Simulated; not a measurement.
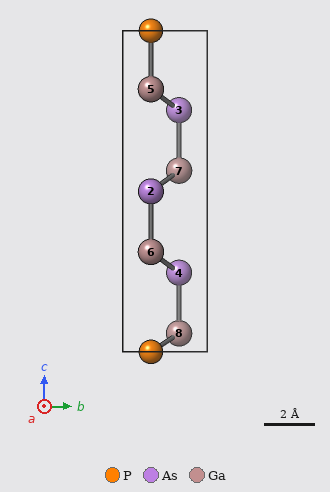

Fig. 1: The structure as given in the input (ball-and-stick view of the cell of the calculation, along the a axis; atoms are numbered from 1 in the order of the input). An atom can appear more than once, as a periodic image. Near neighbours in the periodic cell (some may lie outside the picture): P has 4 Ga at 2.37 to 2.41 Å; As has 4 Ga at 2.44 to 2.46 Å; Ga has 3 As at 2.44 Å and 1 P at 2.37 Å; Ga has 4 As at 2.44 to 2.46 Å; Ga has 1 As at 2.46 Å and 3 P at 2.41 Å.

## Run report: Ga$_{4}$As$_{3}$P, single-point calculation

System: Ga$_{4}$As$_{3}$P (8 atoms in the cell).
Method: DFT, r2SCAN, plane waves, PAW.

The structure was built on a prototype by a generator; it need not be a known phase. The run did not end well. The geometry comes from this level: r2SCAN. Figures and captions count atoms from 1; the log counts them from 0 in places.

**Input file**
```yaml
crystal:
  lattice:
    - [3.9567587693, 0.0, 0.0]
    - [-1.9783793846, 3.4266536108, 0.0]
    - [0.0, 0.0, 13.042336781]
  atoms:
    - { symbol: P, position: [0.6666666667, 0.3333333333, -8.05872e-05] }
    - { symbol: As, position: [0.6666666667, 0.3333333333, 0.4996603109] }
    - { symbol: As, position: [0.3333333333, 0.6666666667, 0.7526939405] }
    - { symbol: As, position: [0.3333333333, 0.6666666667, 0.2464896432] }
    - { symbol: Ga, position: [0.6666666667, 0.3333333333, 0.8179090648] }
    - { symbol: Ga, position: [0.6666666667, 0.3333333333, 0.3112551089] }
    - { symbol: Ga, position: [0.3333333333, 0.6666666667, 0.5643806182] }
    - { symbol: Ga, position: [0.3333333333, 0.6666666667, 0.0576919007] }
kpoints:
  mp_grid: { grid: [6, 6, 2] }
hamiltonian:
  xc: r2scan
scf:
  occupations: { method: fixed }
dielectric: {}
```

Run on 4 threads of Arm Neoverse V2, 24 GiB of memory available, shared host.

Launched with:
```bash
dft run input.yaml --threads 4 --pin off --max-ram 6451MiB --backend cpu --events-out ev --progress --plain --runs-dir out
```

**Output**
```
Engine: dft, aarch64-unknown-linux-gnu
Pseudopotentials: kind: paw
Pseudopotential: P, paw, valence charge 5, recommended cutoff 500 eV (meta_gga), P.paw
Pseudopotential: As, paw, valence charge 15, recommended cutoff 500 eV (meta_gga), As.paw
Pseudopotential: Ga, paw, valence charge 13, recommended cutoff 500 eV (meta_gga), Ga.paw
Functional definition: r2SCAN
  parameter k0 = 0.174
  parameter k1 = 0.065
  parameter a1 = 4.9479
  exchange = r2scan_x(k0 = k0, k1 = k1, a1 = a1)
  correlation = r2scan_c
Crystal: 8 atoms, lattice volume = 176.834 Å³
Basis set: ecut = 500 eV, 4481 PW (Γ), exchange–correlation on 120×120×384 points (64 copies of the dense FFT grid, shifted against one another)
Bands: 62, of which v1, the nominal top of the filled ones, is band 51 counted from 1 (50 counted from 0)
Symmetry: 6 space group operations
k-points: 26 of 72 (irreducible under 2 space group operations, time reversal used)
Non-local potential: P, projectors of the file, l = 0: 2, l = 1: 2, l = 2: 2
Non-local potential: As, projectors of the file, l = 0: 2, l = 1: 2, l = 2: 3, l = 3: 1
Non-local potential: Ga, projectors of the file, l = 0: 2, l = 1: 2, l = 2: 3, l = 3: 1
PAW form: soft (Blöchl's): semilocal exchange-correlation on the pseudo side does not see the compensation charge
PAW frozen core: P, regenerated for the run's functional (the file was generated under x = pbe(κ = 0.804, μ = 0.2195149727645171), c = pbe(β = 0.06672455060314922))
PAW frozen core: As, regenerated for the run's functional (the file was generated under x = pbe(κ = 0.804, μ = 0.2195149727645171), c = pbe(β = 0.06672455060314922))
PAW frozen core: Ga, regenerated for the run's functional (the file was generated under x = pbe(κ = 0.804, μ = 0.2195149727645171), c = pbe(β = 0.06672455060314922))
PAW one-centre angular grid: P, 302 points (default); XC on 160 Gauss nodes
PAW one-centre angular grid: As, 590 points (default); XC on 160 Gauss nodes
PAW one-centre angular grid: Ga, 590 points (default); XC on 160 Gauss nodes
Initial density: superposition of atomic densities (neutral atoms: chi_scale 0, normalization atom), corrected by the library's trained network
Initial wavefunctions: pseudopotential atomic-orbital guess
Functional: x = r2scan, c = r2scan; τ floored in thin density (d = 2e-4 eV/Å³)
SCF iter   1: F=—  HF=-30517.537264 eV  |F-HF|=—  |Δ(HF+E_count)|=         —  Δρ=8.43e-3  dr2=6.23e-2  dr2_τ=2.02e-2  ethr=1.77e-3  ⟨swp⟩=5.1  Hψ=5152  notcnv=0  defer=217
preconditioner: auto → Resta (q_TF=auto, 2.489 Å⁻¹)  ε∞=3.4  [insulator: Δε(μ)=1.106 eV  Ē_g=15.253 eV  n_scr=52 (ndim 8)  ℏωp=23.7 eV  f_vac=0.064  ε∞_Penn≈3.4]
SCF iter   2: F=—  HF=-30517.572895 eV  |F-HF|=—  |Δ(HF+E_count)|=   3.56e-2  Δρ=2.20e-3  dr2=5.37e-3  dr2_τ=2.45e-4  ethr=6.11e-5  ⟨swp⟩=3.0  Hψ=3313  notcnv=0  defer=232
SCF iter   3: F=—  HF=-30517.571897 eV  |F-HF|=—  |Δ(HF+E_count)|=   9.98e-4  Δρ=1.90e-3  dr2=2.76e-3  dr2_τ=2.55e-5  ethr=5.26e-6  ⟨swp⟩=2.0  Hψ=2474  notcnv=0  defer=234
SCF iter   4: F=—  HF=-30517.572335 eV  |F-HF|=—  |Δ(HF+E_count)|=   4.38e-4  Δρ=3.26e-4  dr2=1.86e-4  dr2_τ=2.94e-6  ethr=2.71e-6  ⟨swp⟩=3.0  Hψ=2864  notcnv=0  defer=234
SCF iter   5: F=—  HF=-30517.572302 eV  |F-HF|=—  |Δ(HF+E_count)|=   3.31e-5  Δρ=9.70e-5  dr2=1.26e-5  dr2_τ=4.84e-7  ethr=1.82e-7  ⟨swp⟩=2.1  Hψ=2815  notcnv=0  defer=231
SCF iter   6: F=—  HF=-30517.572313 eV  |F-HF|=—  |Δ(HF+E_count)|=   1.10e-5  Δρ=3.77e-5  dr2=2.99e-6  dr2_τ=6.82e-8  ethr=1.24e-8  ⟨swp⟩=2.3  Hψ=2439  notcnv=0  defer=220
SCF iter   7: F=—  HF=-30517.572250 eV  |F-HF|=—  |Δ(HF+E_count)|=   6.37e-5  Δρ=9.22e-6  dr2=4.83e-7  dr2_τ=3.05e-9  ethr=2.93e-9  ⟨swp⟩=2.0  Hψ=1960  notcnv=0  defer=220
SCF iter   8: F=—  HF=-30517.572250 eV  |F-HF|=—  |Δ(HF+E_count)|=   2.84e-8  Δρ=3.77e-6  dr2=3.58e-8  dr2_τ=6.53e-10  ethr=4.73e-10  ⟨swp⟩=2.1  Hψ=2791  notcnv=0  defer=220
SCF iter   9: F=—  HF=-30517.572250 eV  |F-HF|=—  |Δ(HF+E_count)|=   1.37e-8  Δρ=1.49e-6  dr2=3.21e-9  dr2_τ=8.99e-11  ethr=3.51e-11  ⟨swp⟩=2.4  Hψ=2814  notcnv=0  defer=220
SCF iter  10: F=—  HF=-30517.572250 eV  |F-HF|=—  |Δ(HF+E_count)|=   1.16e-9  Δρ=6.39e-7  dr2=6.85e-10  dr2_τ=1.23e-11  ethr=3.15e-12  ⟨swp⟩=2.0  Hψ=2423  notcnv=0  defer=220
SCF iter  11: F=-30517.572250 eV  HF=-30517.572250 eV  |F-HF|=3.64e-11  |Δ(HF+E_count)|=  1.67e-10  Δρ=2.64e-7  dr2=9.64e-11  dr2_τ=2.63e-12  ethr=1.00e-12  ⟨swp⟩=10.2  Hψ=7529  notcnv=0
SCF 1 converged in 11 iterations: F = -30517.572250 eV  dr2 = 9.64e-11
  greatest PAW one-centre occupation: 0.999 electrons in one spin orbital (limit 2), on the As atom at site 1 (counted from 0), in its partial waves of l = 2
DFPT response loops at Γ: preconditioner auto → Resta (q_TF=auto, 2.489 Å⁻¹)  ε∞=7.4 (no band partly filled); β = 1.00, the filter's whole step (`scf.mixing.beta` (0.50) is not read by the response loops at its default; to damp them type it under 1.00, their step now; it binds the ground state too); Broyden in place of MSR1
── the response to a field inside a basis, on 18×18×6 k-points: an SCF that follows is theirs, and a resumed run solves both again ──
── the response to a field inside a basis, on 10×10×4 k-points: an SCF that follows is theirs, and a resumed run solves both again ──
Bands: 52, of which v1, the nominal top of the filled ones, is band 51 counted from 1 (50 counted from 0)
k-points: 110 of 400 (irreducible under 2 space group operations, time reversal used)
Initial density: handed on by an earlier stage of this run
Initial wavefunctions: pseudopotential atomic-orbital guess (no wavefunctions were taken with the density)
Eigensolver: Dense (110 Hₖ)
SCF iter   1: F=—  HF=-30517.113974 eV  |F-HF|=—  |Δ(HF+E_count)|=         —  Δρ=7.30e-4  dr2=6.44e-4  dr2_τ=3.31e-5  ethr=1.00e-1
preconditioner: auto → Resta (q_TF=auto, 2.489 Å⁻¹)  ε∞=4.3  [insulator: Δε(μ)=1.410 eV  Ē_g=13.071 eV  n_scr=52 (ndim 8)  ℏωp=23.7 eV  f_vac=0.062  ε∞_Penn≈4.3]
SCF iter   2: F=—  HF=-30517.114082 eV  |F-HF|=—  |Δ(HF+E_count)|=   1.08e-4  Δρ=4.23e-4  dr2=2.08e-4  dr2_τ=5.70e-6  ethr=6.32e-7
SCF iter   3: F=—  HF=-30517.114180 eV  |F-HF|=—  |Δ(HF+E_count)|=   9.86e-5  Δρ=1.93e-4  dr2=5.43e-5  dr2_τ=1.02e-6  ethr=2.03e-7
SCF iter   4: F=—  HF=-30517.114202 eV  |F-HF|=—  |Δ(HF+E_count)|=   2.16e-5  Δρ=3.39e-5  dr2=3.16e-6  dr2_τ=3.23e-8  ethr=5.32e-8
SCF iter   5: F=—  HF=-30517.114203 eV  |F-HF|=—  |Δ(HF+E_count)|=   5.97e-7  Δρ=1.32e-5  dr2=3.53e-7  dr2_τ=6.76e-9  ethr=3.10e-9
SCF iter   6: F=-30517.114203 eV  HF=-30517.114203 eV  |F-HF|=3.13e-10  |Δ(HF+E_count)|=   6.31e-8  Δρ=4.20e-6  dr2=3.28e-8  dr2_τ=5.29e-10  ethr=3.46e-10
SCF 1 converged in 6 iterations: F = -30517.114203 eV  dr2 = 3.28e-8
DFPT response loops at Γ: preconditioner auto → Resta (q_TF=auto, 2.489 Å⁻¹)  ε∞=6.5 (no band partly filled); β = 1.00, the filter's whole step (`scf.mixing.beta` (0.50) is not read by the response loops at its default; to damp them type it under 1.00, their step now; it binds the ground state too); Broyden in place of MSR1
Step cancelled. What follows is not a result of the run: it is the report of the run's own solve, on kpoints, which converged after 11 SCF iterations.
Free energy (F): -30517.572250 eV
Harris-Foulkes:  -30517.572250 eV  (|F-HF|=3.64e-11)
Internal energy: -30517.572250 eV  (E = F + TS)
E sigma→0 (E₀):  -30517.572250 eV
Fermi energy:    7.797935 eV
--- Per-component energies (eV) ---
  E_band       = -1068.967957
  E_kinetic    = 840.806111
  E_local      = -14812.771468  (includes V_loc(G=0)·N_el)
  E_nonlocal   = -267.955780
  E_hartree    = 7374.790544
  E_xc         = -530.476531
  E_vxc        = -556.061407  (∫ρ·V_xc dr)
  E_paw        = -14136.480520  (= ΣΔE_a)
  E_vpaw       = -1051.065126  (= ΣTr[D̂ρ^β])
  E_aug_tail   = -0.000177  (compensation charges beyond the density's cutoff)
  E_vtau       = 28.498354  (kinetic-family band-sum trace: ∫τ·v_τ [+ j·A + Jᵃ·Aᵃ] dr)
  E_ewald      = -8978.409082
  E_core_change = -7.075345  (= ΣΔE_core)
  E_smearing   = -0.000000  (= −TS)
  E_closure    = -0.000000  (closes the sum)
  Σ components = -30517.572250   (vs F -30517.572250, Δ=0.00e0)
--- Band table (eV; the first three rows and the last of 26) ---
  k-point 0: bands = ["-28.0443", "-28.0417", "-28.0384", "-28.0384", "-28.0368", "-28.0368", "-28.0259", "-28.0259", "-28.0258", "-28.0245", "-28.0245", "-28.0198", "-28.0198", "-28.0073", "-28.0073", "-7.7007", "-7.6349", "-7.6349", "-7.5778", "-7.5592", "-7.5592", "-7.5488", "-7.5135", "-7.5004", "-7.5004", "-7.4933", "-7.4933", "-7.4775", "-7.4775", "-7.4207", "-7.4207", "-7.4134", "-7.4134", "-7.3942", "-7.3942", "-5.5007", "-4.8189", "-4.6967", "-3.5749", "0.8259", "3.3983", "3.5338", "6.3101", "6.3101", "6.9280", "6.9280", "7.1581", "7.1581", "7.5369", "7.7979", "7.7979", "8.8995", "9.0612", "9.6652", "9.8658", "11.5007", "11.5007", "11.9806", "12.3023", "12.3023", "12.5192", "12.5192"]
  k-point 1: bands = ["-28.0443", "-28.0417", "-28.0384", "-28.0384", "-28.0368", "-28.0368", "-28.0259", "-28.0259", "-28.0258", "-28.0245", "-28.0245", "-28.0198", "-28.0198", "-28.0073", "-28.0073", "-7.7005", "-7.6349", "-7.6349", "-7.5813", "-7.5592", "-7.5592", "-7.5415", "-7.5176", "-7.5003", "-7.5003", "-7.4934", "-7.4934", "-7.4775", "-7.4775", "-7.4208", "-7.4208", "-7.4134", "-7.4134", "-7.3942", "-7.3942", "-5.3448", "-5.2647", "-4.1174", "-3.9036", "1.5864", "1.6694", "5.6484", "5.8085", "6.3450", "6.3450", "6.7512", "6.7512", "7.4470", "7.4470", "7.6447", "7.6447", "8.9994", "9.3184", "10.0933", "10.2249", "11.6216", "11.6216", "11.9247", "11.9247", "12.0545", "12.2730", "13.0611"]
  k-point 2: bands = ["-28.0440", "-28.0415", "-28.0385", "-28.0382", "-28.0369", "-28.0366", "-28.0259", "-28.0256", "-28.0256", "-28.0246", "-28.0242", "-28.0199", "-28.0196", "-28.0073", "-28.0070", "-7.7039", "-7.6467", "-7.6273", "-7.5883", "-7.5670", "-7.5574", "-7.5526", "-7.5245", "-7.5000", "-7.4933", "-7.4879", "-7.4854", "-7.4744", "-7.4693", "-7.4249", "-7.4199", "-7.4179", "-7.4123", "-7.3985", "-7.3934", "-5.1908", "-4.5342", "-4.4156", "-3.3393", "0.9633", "3.1693", "3.2687", "4.6294", "5.4772", "5.6866", "5.7244", "5.8304", "6.4572", "6.6779", "7.1448", "7.4145", "9.8957", "10.3459", "10.5583", "10.7297", "11.7381", "12.1225", "12.2605", "12.4088", "12.4474", "13.1963", "13.4447"]
  k-point 25: bands = ["-28.0434", "-28.0408", "-28.0387", "-28.0380", "-28.0370", "-28.0363", "-28.0258", "-28.0248", "-28.0248", "-28.0245", "-28.0235", "-28.0201", "-28.0194", "-28.0072", "-28.0062", "-7.7204", "-7.6735", "-7.6163", "-7.6121", "-7.5952", "-7.5696", "-7.5550", "-7.5503", "-7.4812", "-7.4759", "-7.4722", "-7.4669", "-7.4591", "-7.4500", "-7.4311", "-7.4243", "-7.4157", "-7.4093", "-7.4056", "-7.3918", "-3.6241", "-3.5482", "-2.9540", "-2.7624", "0.7813", "0.8725", "1.6909", "1.7327", "3.8210", "3.9767", "4.4707", "4.6169", "5.1935", "5.2989", "5.8300", "5.9502", "10.2532", "10.3854", "11.0675", "11.3902", "11.7412", "11.8802", "12.4102", "12.6057", "13.1664", "13.3408", "14.6376"]
End of that report.
Error: SIGTERM received: cancelled by the caller after 253 completed visits to k-points in the stopped stage of the field's basis
```

**What the run reported**

| quantity | value |
| --- | --- |
| outcome | stopped at the time limit |
| space group (tolerance 0.01 Å) | P3m1 (156) |
| wall time | 4.4 min (CPU time 17 min) |
| peak memory | 3.6 GiB |

**Diagnosis**

The run was cut off by its time limit, so the output is incomplete.
